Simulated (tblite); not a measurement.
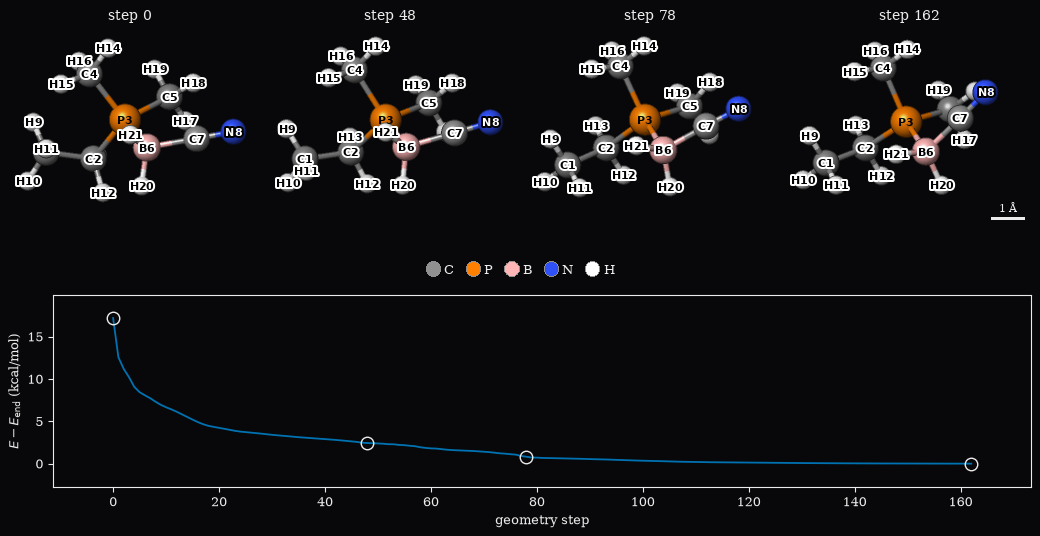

Frames of a relaxation of C$_{5}$H$_{13}$BNP, marked on the history of the run. Style: ball-and-stick. Shown at a tilt.

All numbers below come from tblite 0.8.0, GFN2-xTB geometry optimisation, gas phase. 

Question: What happens along the run?

Answer: The energy falls by 17.2 kcal/mol in 162 geometry steps. The atom that moves furthest after the best rigid fit is N8 (1.63 Å). Largest moves by element: N 1.63 Å, H 1.18 Å, C 0.92 Å, B 0.14 Å, P 0.08 Å. Among the contacts that change: C2–P3 1.788 → 1.849 Å, C1–H11 1.126 → 1.088 Å, P3–B6 1.896 → 1.928 Å, C2–H12 1.123 → 1.093 Å. Bond angles that change, for instance: C2–P3–B6 107.6° → 119.4°, C2–P3–C5 113.0° → 102.4°, P3–B6–C7 108.4° → 98.7°. Among other motions, groups turn about P3–B6 by about 50°, C2–P3 by about 45°, P3–C5 by about 20°. From step 0 to 48: H11 moves most (0.71 Å), energy −14.8 kcal/mol. From step 48 to 78: H9 moves most (0.77 Å), energy −1.61 kcal/mol. From step 78 to 162: N8 moves most (0.67 Å), energy −0.82 kcal/mol.

```csv
step,"E − E(0), kcal/mol"
0,0.00
1,-4.63
2,-6.00
3,-6.98
4,-8.13
5,-8.75
6,-9.12
7,-9.46
8,-9.88
9,-10.24
10,-10.53
18,-12.72
26,-13.52
34,-14.01
42,-14.39
50,-14.80
58,-15.25
66,-15.63
74,-16.01
82,-16.53
90,-16.65
98,-16.81
106,-16.95
114,-17.03
122,-17.09
130,-17.12
138,-17.15
146,-17.17
154,-17.18
162,-17.19
```

Run time: the GFN2-xTB geometry optimisation behind this (21 atoms in its input) took 1 s (wall time) on one thread of Arm Neoverse V2, with a peak memory of 0.18 GiB. The host was shared with other jobs.
